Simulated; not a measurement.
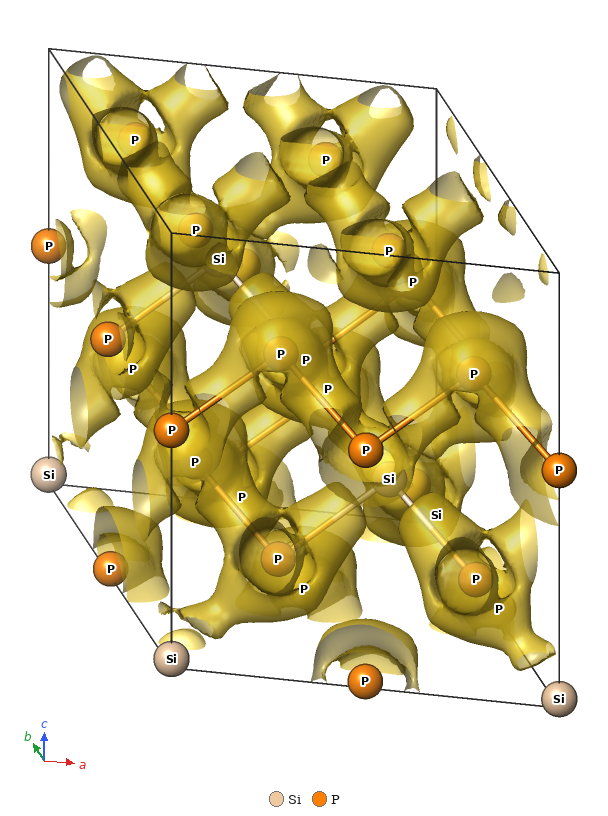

Figure 1: SiP7. Isosurface of the ELF at 0.7 (yellow), seen at an oblique angle. Core shells and regions of very low density are left out. Sticks mark near contacts.

Space group R3m; a generated structure, not necessarily the stable one; changed on purpose from its base cell (volume × 0.88, shape and atoms relaxed); computed pressure about 6 GPa in this cell; computed without spin polarisation.

All numbers below come from DFT PBE, scalar-relativistic, plane waves, PAW.

In a PAW calculation such maps are meaningful between the atoms, not at the nuclei.

**What do the ELF domains correspond to?**

The surface consists of sheets that run through the cell in two directions, counted in one cell of 24 atoms. Regions shared between cells count once.

Values along some short contacts:
P–P (2.29 Å): the ELF peaks at about 0.90 between the atoms. Si–P (2.36 Å): the ELF peaks at about 0.90 between the atoms.

Timing: the PBE fixed-volume relaxation behind this (8 atoms in its input) needed 56 s of wall time on one thread of Intel Xeon at 2.7 GHz, with a peak memory of 0.41 GiB. The host was shared with other jobs. The program was a development build.
